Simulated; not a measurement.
# WHCl₂F₅: molecular dynamics (part 1 of 3)

WHCl₂F₅, computed with RKS PBE-D4/def2-SVP.

It belongs to a series of runs on one base structure; here: dynamics from the highest image of the converged band. Figures and captions count atoms from 1; the log counts them from 0 in places.

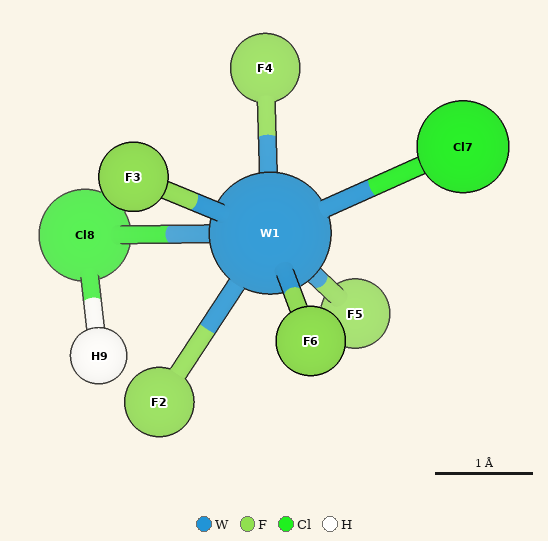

**Figure 1.** The starting structure (ball-and-stick view, seen at a tilt; atoms are numbered from 1 in the order of the input). Sticks mark near contacts. Bond lengths as drawn: Cl–H 1.50 Å, Cl–W 2.32 to 2.72 Å and F–W 1.86 to 2.11 Å.

Input
```yaml
crystal:
  periodic: [false, false, false]
  atoms:
    - { symbol: W, position_ang: [0.189549, 0.150159, -0.118798] }
    - { symbol: F, position_ang: [0.484613, -0.406705, 1.893951] }
    - { symbol: F, position_ang: [2.034578, -0.047711, -0.24256] }
    - { symbol: F, position_ang: [0.452917, 1.703412, -1.123493] }
    - { symbol: F, position_ang: [-1.454264, 0.6157, 0.610113] }
    - { symbol: F, position_ang: [0.129957, -1.716927, -0.02893] }
    - { symbol: Cl, position_ang: [-0.840751, -0.398056, -2.122134] }
    - { symbol: Cl, position_ang: [0.900893, 2.111957, 1.626518] }
    - { symbol: H, position_ang: [0.744507, 0.740472, 2.203131] }
basis:
  gaussian: { orbitals: def2-SVP }
hamiltonian:
  xc: pbe
  dispersion: d4
md:
  timestep: 0.5
  n_steps: 200
  ensemble: nve
  temperature: 300.0
  initial_velocities: maxwell_boltzmann
  seed: 8787
```

Machine: 4 threads of Arm Neoverse V2, 24 GiB of memory available, shared host.

Command:
```bash
dft run input.yaml --threads 4 --pin off --max-ram 5120MiB --backend cpu --events-out ev --progress --plain --runs-dir out
```

Log
```
Engine: dft, aarch64-unknown-linux-gnu
Functional definition: PBE
  parameter kappa = 0.804
  parameter beta = 0.06672455060314922
  exchange = pbe_x(kappa = kappa, mu = beta*pi^2/3)
  correlation = pbe_c(beta = beta)
1495 factors; their error is unknown
mean field evaluation 1: about -40426.3238 eV, gradient 8.3e1 eV
mean field evaluation 2: about -40199.9255 eV, gradient 3.4e2 eV
mean field evaluation 4: about -40436.2145 eV, gradient 3.9e1 eV
mean field evaluation 8: about -40438.8119 eV, gradient 9.4e-1 eV
mean field evaluation 16: about -40438.7168 eV, gradient 4.3e-3 eV
mean field -40438.71684033 eV, -1486.0954335354 hartree, gradient 2.0e-5 eV, S^2 0.000000; 0 other end points of the search recorded, 0 dependent functions left out
the calculation of the forces begins
reference -40438.71691148 eV, -1486.0954361499 hartree; 47, 47 occupied and 96, 96 virtual orbitals, 1495 factors
md step     0: t =     0.00 fs  T =   300.0 K  F+E_penalty+E_count = -40439.01893565 eV  E_kin = 0.271446 eV  conserved = -40438.74748966 eV  (34 SCF iters)
these checks for a lower state are left out or cut short: starts, cluster_reference, orbital_swaps, neighbouring_geometries, increment
1495 factors; their error is unknown
mean field -40438.71629275 eV, -1486.0954134122 hartree, gradient 1.6e-5 eV, S^2 0.000000; 0 other end points of the search recorded, 0 dependent functions left out
the calculation of the forces begins
reference -40438.71636393 eV, -1486.0954160278 hartree; 47, 47 occupied and 96, 96 virtual orbitals, 1495 factors
md step     1: t =     0.50 fs  T =   299.2 K  F+E_penalty+E_count = -40439.01824912 eV  E_kin = 0.270762 eV  conserved = -40438.74748685 eV  (34 SCF iters, 9 dispersion substeps)
[... from here on the SCF iterations and repeated set-up lines of each step are left out, up to the last step ...]
md step     2: t =     1.00 fs  T =   297.0 K  F+E_penalty+E_count = -40439.01620262 eV  E_kin = 0.268720 eV  conserved = -40438.74748250 eV  (34 SCF iters, 9 dispersion substeps)
md step     3: t =     1.50 fs  T =   293.3 K  F+E_penalty+E_count = -40439.01285779 eV  E_kin = 0.265381 eV  conserved = -40438.74747677 eV  (34 SCF iters, 9 dispersion substeps)
md step     4: t =     2.00 fs  T =   288.3 K  F+E_penalty+E_count = -40439.00829838 eV  E_kin = 0.260828 eV  conserved = -40438.74747000 eV  (34 SCF iters, 9 dispersion substeps)
md step     5: t =     2.50 fs  T =   282.0 K  F+E_penalty+E_count = -40439.00262669 eV  E_kin = 0.255164 eV  conserved = -40438.74746236 eV  (34 SCF iters, 9 dispersion substeps)
md step     6: t =     3.00 fs  T =   274.6 K  F+E_penalty+E_count = -40438.99595998 eV  E_kin = 0.248506 eV  conserved = -40438.74745396 eV  (34 SCF iters, 9 dispersion substeps)
md step     7: t =     3.50 fs  T =   266.3 K  F+E_penalty+E_count = -40438.98842695 eV  E_kin = 0.240982 eV  conserved = -40438.74744506 eV  (34 SCF iters, 9 dispersion substeps)
md step     8: t =     4.00 fs  T =   257.2 K  F+E_penalty+E_count = -40438.98016382 eV  E_kin = 0.232728 eV  conserved = -40438.74743586 eV  (34 SCF iters, 9 dispersion substeps)
md step     9: t =     4.50 fs  T =   247.4 K  F+E_penalty+E_count = -40438.97131090 eV  E_kin = 0.223884 eV  conserved = -40438.74742668 eV  (34 SCF iters, 9 dispersion substeps)
md step    10: t =     5.00 fs  T =   237.2 K  F+E_penalty+E_count = -40438.96200919 eV  E_kin = 0.214591 eV  conserved = -40438.74741776 eV  (34 SCF iters, 9 dispersion substeps)
md step    11: t =     5.50 fs  T =   226.6 K  F+E_penalty+E_count = -40438.95239745 eV  E_kin = 0.204988 eV  conserved = -40438.74740916 eV  (34 SCF iters, 9 dispersion substeps)
md step    12: t =     6.00 fs  T =   215.7 K  F+E_penalty+E_count = -40438.94261011 eV  E_kin = 0.195209 eV  conserved = -40438.74740099 eV  (34 SCF iters, 9 dispersion substeps)
md step    13: t =     6.50 fs  T =   204.9 K  F+E_penalty+E_count = -40438.93277535 eV  E_kin = 0.185382 eV  conserved = -40438.74739333 eV  (34 SCF iters, 9 dispersion substeps)
md step    14: t =     7.00 fs  T =   194.1 K  F+E_penalty+E_count = -40438.92301386 eV  E_kin = 0.175628 eV  conserved = -40438.74738622 eV  (34 SCF iters, 9 dispersion substeps)
md step    15: t =     7.50 fs  T =   183.5 K  F+E_penalty+E_count = -40438.91343800 eV  E_kin = 0.166058 eV  conserved = -40438.74737968 eV  (34 SCF iters, 9 dispersion substeps)
md step    16: t =     8.00 fs  T =   173.3 K  F+E_penalty+E_count = -40438.90415167 eV  E_kin = 0.156778 eV  conserved = -40438.74737389 eV  (34 SCF iters, 9 dispersion substeps)
md step    17: t =     8.50 fs  T =   163.4 K  F+E_penalty+E_count = -40438.89524941 eV  E_kin = 0.147881 eV  conserved = -40438.74736846 eV  (34 SCF iters, 9 dispersion substeps)
md step    18: t =     9.00 fs  T =   154.1 K  F+E_penalty+E_count = -40438.88681777 eV  E_kin = 0.139454 eV  conserved = -40438.74736356 eV  (34 SCF iters, 9 dispersion substeps)
md step    19: t =     9.50 fs  T =   145.4 K  F+E_penalty+E_count = -40438.87893528 eV  E_kin = 0.131576 eV  conserved = -40438.74735965 eV  (37 SCF iters, 9 dispersion substeps)
md step    20: t =    10.00 fs  T =   137.4 K  F+E_penalty+E_count = -40438.87167107 eV  E_kin = 0.124315 eV  conserved = -40438.74735576 eV  (34 SCF iters, 9 dispersion substeps)
md step    21: t =    10.50 fs  T =   130.1 K  F+E_penalty+E_count = -40438.86508821 eV  E_kin = 0.117736 eV  conserved = -40438.74735262 eV  (34 SCF iters, 9 dispersion substeps)
md step    22: t =    11.00 fs  T =   123.7 K  F+E_penalty+E_count = -40438.85924080 eV  E_kin = 0.111891 eV  conserved = -40438.74734969 eV  (34 SCF iters, 9 dispersion substeps)
md step    23: t =    11.50 fs  T =   118.1 K  F+E_penalty+E_count = -40438.85417607 eV  E_kin = 0.106829 eV  conserved = -40438.74734725 eV  (35 SCF iters, 9 dispersion substeps)
md step    24: t =    12.00 fs  T =   113.4 K  F+E_penalty+E_count = -40438.84993297 eV  E_kin = 0.102588 eV  conserved = -40438.74734534 eV  (35 SCF iters, 9 dispersion substeps)
md step    25: t =    12.50 fs  T =   109.6 K  F+E_penalty+E_count = -40438.84654203 eV  E_kin = 0.099198 eV  conserved = -40438.74734403 eV  (35 SCF iters, 9 dispersion substeps)
md step    26: t =    13.00 fs  T =   106.9 K  F+E_penalty+E_count = -40438.84402452 eV  E_kin = 0.096681 eV  conserved = -40438.74734319 eV  (34 SCF iters, 9 dispersion substeps)
md step    27: t =    13.50 fs  T =   105.0 K  F+E_penalty+E_count = -40438.84239238 eV  E_kin = 0.095049 eV  conserved = -40438.74734311 eV  (34 SCF iters, 9 dispersion substeps)
md step    28: t =    14.00 fs  T =   104.2 K  F+E_penalty+E_count = -40438.84164669 eV  E_kin = 0.094303 eV  conserved = -40438.74734373 eV  (34 SCF iters, 9 dispersion substeps)
md step    29: t =    14.50 fs  T =   104.4 K  F+E_penalty+E_count = -40438.84177734 eV  E_kin = 0.094432 eV  conserved = -40438.74734496 eV  (34 SCF iters, 9 dispersion substeps)
md step    30: t =    15.00 fs  T =   105.5 K  F+E_penalty+E_count = -40438.84276274 eV  E_kin = 0.095416 eV  conserved = -40438.74734704 eV  (34 SCF iters, 9 dispersion substeps)
md step    31: t =    15.50 fs  T =   107.4 K  F+E_penalty+E_count = -40438.84456887 eV  E_kin = 0.097219 eV  conserved = -40438.74734994 eV  (34 SCF iters, 9 dispersion substeps)
md step    32: t =    16.00 fs  T =   110.3 K  F+E_penalty+E_count = -40438.84714935 eV  E_kin = 0.099796 eV  conserved = -40438.74735360 eV  (34 SCF iters, 9 dispersion substeps)
md step    33: t =    16.50 fs  T =   113.9 K  F+E_penalty+E_count = -40438.85044561 eV  E_kin = 0.103088 eV  conserved = -40438.74735801 eV  (34 SCF iters, 9 dispersion substeps)
md step    34: t =    17.00 fs  T =   118.3 K  F+E_penalty+E_count = -40438.85438736 eV  E_kin = 0.107024 eV  conserved = -40438.74736311 eV  (34 SCF iters, 9 dispersion substeps)
md step    35: t =    17.50 fs  T =   123.3 K  F+E_penalty+E_count = -40438.85889281 eV  E_kin = 0.111524 eV  conserved = -40438.74736836 eV  (34 SCF iters, 9 dispersion substeps)
md step    36: t =    18.00 fs  T =   128.8 K  F+E_penalty+E_count = -40438.86387178 eV  E_kin = 0.116497 eV  conserved = -40438.74737462 eV  (34 SCF iters, 9 dispersion substeps)
md step    37: t =    18.50 fs  T =   134.7 K  F+E_penalty+E_count = -40438.86922425 eV  E_kin = 0.121843 eV  conserved = -40438.74738131 eV  (34 SCF iters, 9 dispersion substeps)
md step    38: t =    19.00 fs  T =   140.9 K  F+E_penalty+E_count = -40438.87484388 eV  E_kin = 0.127456 eV  conserved = -40438.74738833 eV  (34 SCF iters, 9 dispersion substeps)
md step    39: t =    19.50 fs  T =   147.2 K  F+E_penalty+E_count = -40438.88061938 eV  E_kin = 0.133224 eV  conserved = -40438.74739551 eV  (34 SCF iters, 9 dispersion substeps)
md step    40: t =    20.00 fs  T =   153.7 K  F+E_penalty+E_count = -40438.88643662 eV  E_kin = 0.139034 eV  conserved = -40438.74740281 eV  (34 SCF iters, 9 dispersion substeps)
md step    41: t =    20.50 fs  T =   160.0 K  F+E_penalty+E_count = -40438.89218044 eV  E_kin = 0.144770 eV  conserved = -40438.74741007 eV  (35 SCF iters, 9 dispersion substeps)
md step    42: t =    21.00 fs  T =   166.1 K  F+E_penalty+E_count = -40438.89773676 eV  E_kin = 0.150320 eV  conserved = -40438.74741716 eV  (34 SCF iters, 9 dispersion substeps)
md step    43: t =    21.50 fs  T =   171.9 K  F+E_penalty+E_count = -40438.90299458 eV  E_kin = 0.155571 eV  conserved = -40438.74742398 eV  (34 SCF iters, 9 dispersion substeps)
md step    44: t =    22.00 fs  T =   177.3 K  F+E_penalty+E_count = -40438.90784771 eV  E_kin = 0.160417 eV  conserved = -40438.74743042 eV  (34 SCF iters, 9 dispersion substeps)
md step    45: t =    22.50 fs  T =   182.1 K  F+E_penalty+E_count = -40438.91219655 eV  E_kin = 0.164760 eV  conserved = -40438.74743641 eV  (34 SCF iters, 9 dispersion substeps)
md step    46: t =    23.00 fs  T =   186.2 K  F+E_penalty+E_count = -40438.91594944 eV  E_kin = 0.168508 eV  conserved = -40438.74744179 eV  (34 SCF iters, 9 dispersion substeps)
md step    47: t =    23.50 fs  T =   189.6 K  F+E_penalty+E_count = -40438.91902430 eV  E_kin = 0.171578 eV  conserved = -40438.74744648 eV  (34 SCF iters, 9 dispersion substeps)
md step    48: t =    24.00 fs  T =   192.2 K  F+E_penalty+E_count = -40438.92134993 eV  E_kin = 0.173899 eV  conserved = -40438.74745054 eV  (34 SCF iters, 9 dispersion substeps)
md step    49: t =    24.50 fs  T =   193.9 K  F+E_penalty+E_count = -40438.92286671 eV  E_kin = 0.175413 eV  conserved = -40438.74745373 eV  (34 SCF iters, 9 dispersion substeps)
md step    50: t =    25.00 fs  T =   194.6 K  F+E_penalty+E_count = -40438.92352840 eV  E_kin = 0.176072 eV  conserved = -40438.74745614 eV  (34 SCF iters, 9 dispersion substeps)
md step    51: t =    25.50 fs  T =   194.3 K  F+E_penalty+E_count = -40438.92330251 eV  E_kin = 0.175845 eV  conserved = -40438.74745765 eV  (34 SCF iters, 9 dispersion substeps)
md step    52: t =    26.00 fs  T =   193.1 K  F+E_penalty+E_count = -40438.92217157 eV  E_kin = 0.174713 eV  conserved = -40438.74745817 eV  (34 SCF iters, 9 dispersion substeps)
md step    53: t =    26.50 fs  T =   190.8 K  F+E_penalty+E_count = -40438.92013405 eV  E_kin = 0.172676 eV  conserved = -40438.74745778 eV  (34 SCF iters, 9 dispersion substeps)
md step    54: t =    27.00 fs  T =   187.6 K  F+E_penalty+E_count = -40438.91720477 eV  E_kin = 0.169748 eV  conserved = -40438.74745642 eV  (34 SCF iters, 9 dispersion substeps)
md step    55: t =    27.50 fs  T =   183.4 K  F+E_penalty+E_count = -40438.91341541 eV  E_kin = 0.165962 eV  conserved = -40438.74745383 eV  (34 SCF iters, 9 dispersion substeps)
md step    56: t =    28.00 fs  T =   178.3 K  F+E_penalty+E_count = -40438.90881518 eV  E_kin = 0.161365 eV  conserved = -40438.74745008 eV  (34 SCF iters, 9 dispersion substeps)
md step    57: t =    28.50 fs  T =   172.4 K  F+E_penalty+E_count = -40438.90347064 eV  E_kin = 0.156025 eV  conserved = -40438.74744525 eV  (34 SCF iters, 9 dispersion substeps)
md step    58: t =    29.00 fs  T =   165.8 K  F+E_penalty+E_count = -40438.89746498 eV  E_kin = 0.150026 eV  conserved = -40438.74743928 eV  (34 SCF iters, 9 dispersion substeps)
md step    59: t =    29.50 fs  T =   158.6 K  F+E_penalty+E_count = -40438.89089769 eV  E_kin = 0.143465 eV  conserved = -40438.74743236 eV  (33 SCF iters, 9 dispersion substeps)
md step    60: t =    30.00 fs  T =   150.8 K  F+E_penalty+E_count = -40438.88388226 eV  E_kin = 0.136458 eV  conserved = -40438.74742405 eV  (33 SCF iters, 9 dispersion substeps)
md step    61: t =    30.50 fs  T =   142.7 K  F+E_penalty+E_count = -40438.87654698 eV  E_kin = 0.129131 eV  conserved = -40438.74741568 eV  (33 SCF iters, 9 dispersion substeps)
md step    62: t =    31.00 fs  T =   134.4 K  F+E_penalty+E_count = -40438.86902910 eV  E_kin = 0.121622 eV  conserved = -40438.74740675 eV  (35 SCF iters, 9 dispersion substeps)
md step    63: t =    31.50 fs  T =   126.1 K  F+E_penalty+E_count = -40438.86147463 eV  E_kin = 0.114077 eV  conserved = -40438.74739744 eV  (33 SCF iters, 9 dispersion substeps)
md step    64: t =    32.00 fs  T =   117.9 K  F+E_penalty+E_count = -40438.85403478 eV  E_kin = 0.106647 eV  conserved = -40438.74738803 eV  (33 SCF iters, 9 dispersion substeps)
md step    65: t =    32.50 fs  T =   109.9 K  F+E_penalty+E_count = -40438.84686250 eV  E_kin = 0.099484 eV  conserved = -40438.74737878 eV  (33 SCF iters, 9 dispersion substeps)
md step    66: t =    33.00 fs  T =   102.5 K  F+E_penalty+E_count = -40438.84010877 eV  E_kin = 0.092739 eV  conserved = -40438.74736976 eV  (33 SCF iters, 9 dispersion substeps)
md step    67: t =    33.50 fs  T =    95.7 K  F+E_penalty+E_count = -40438.83391940 eV  E_kin = 0.086558 eV  conserved = -40438.74736127 eV  (33 SCF iters, 9 dispersion substeps)
md step    68: t =    34.00 fs  T =    89.6 K  F+E_penalty+E_count = -40438.82843094 eV  E_kin = 0.081077 eV  conserved = -40438.74735355 eV  (33 SCF iters, 9 dispersion substeps)
md step    69: t =    34.50 fs  T =    84.5 K  F+E_penalty+E_count = -40438.82376727 eV  E_kin = 0.076420 eV  conserved = -40438.74734687 eV  (33 SCF iters, 9 dispersion substeps)
md step    70: t =    35.00 fs  T =    80.3 K  F+E_penalty+E_count = -40438.82003592 eV  E_kin = 0.072695 eV  conserved = -40438.74734136 eV  (33 SCF iters, 9 dispersion substeps)
md step    71: t =    35.50 fs  T =    77.4 K  F+E_penalty+E_count = -40438.81732518 eV  E_kin = 0.069988 eV  conserved = -40438.74733722 eV  (33 SCF iters, 9 dispersion substeps)
md step    72: t =    36.00 fs  T =    75.6 K  F+E_penalty+E_count = -40438.81570116 eV  E_kin = 0.068367 eV  conserved = -40438.74733459 eV  (33 SCF iters, 9 dispersion substeps)
md step    73: t =    36.50 fs  T =    75.0 K  F+E_penalty+E_count = -40438.81520562 eV  E_kin = 0.067872 eV  conserved = -40438.74733359 eV  (34 SCF iters, 9 dispersion substeps)
md step    74: t =    37.00 fs  T =    75.7 K  F+E_penalty+E_count = -40438.81585422 eV  E_kin = 0.068520 eV  conserved = -40438.74733429 eV  (34 SCF iters, 9 dispersion substeps)
md step    75: t =    37.50 fs  T =    77.7 K  F+E_penalty+E_count = -40438.81763561 eV  E_kin = 0.070299 eV  conserved = -40438.74733668 eV  (34 SCF iters, 9 dispersion substeps)
md step    76: t =    38.00 fs  T =    80.9 K  F+E_penalty+E_count = -40438.82051126 eV  E_kin = 0.073171 eV  conserved = -40438.74734073 eV  (34 SCF iters, 9 dispersion substeps)
md step    77: t =    38.50 fs  T =    85.2 K  F+E_penalty+E_count = -40438.82441631 eV  E_kin = 0.077070 eV  conserved = -40438.74734633 eV  (34 SCF iters, 9 dispersion substeps)
md step    78: t =    39.00 fs  T =    90.5 K  F+E_penalty+E_count = -40438.82926106 eV  E_kin = 0.081908 eV  conserved = -40438.74735315 eV  (34 SCF iters, 9 dispersion substeps)
md step    79: t =    39.50 fs  T =    96.8 K  F+E_penalty+E_count = -40438.83493444 eV  E_kin = 0.087573 eV  conserved = -40438.74736128 eV  (34 SCF iters, 9 dispersion substeps)
md step    80: t =    40.00 fs  T =   103.8 K  F+E_penalty+E_count = -40438.84130664 eV  E_kin = 0.093936 eV  conserved = -40438.74737024 eV  (33 SCF iters, 9 dispersion substeps)
md step    81: t =    40.50 fs  T =   111.5 K  F+E_penalty+E_count = -40438.84823431 eV  E_kin = 0.100854 eV  conserved = -40438.74737989 eV  (34 SCF iters, 9 dispersion substeps)
md step    82: t =    41.00 fs  T =   119.6 K  F+E_penalty+E_count = -40438.85556492 eV  E_kin = 0.108175 eV  conserved = -40438.74738966 eV  (34 SCF iters, 9 dispersion substeps)
md step    83: t =    41.50 fs  T =   127.9 K  F+E_penalty+E_count = -40438.86314251 eV  E_kin = 0.115743 eV  conserved = -40438.74739930 eV  (36 SCF iters, 9 dispersion substeps)
md step    84: t =    42.00 fs  T =   136.4 K  F+E_penalty+E_count = -40438.87081263 eV  E_kin = 0.123404 eV  conserved = -40438.74740855 eV  (34 SCF iters, 9 dispersion substeps)
md step    85: t =    42.50 fs  T =   144.8 K  F+E_penalty+E_count = -40438.87842674 eV  E_kin = 0.131010 eV  conserved = -40438.74741690 eV  (34 SCF iters, 9 dispersion substeps)
```

Cost: the PBE-D4/def2-SVP dynamics run behind this (9 atoms in its input) needed 7.7 min of wall time on 4 threads of Arm Neoverse V2. The machine was shared, and the program was a development build.
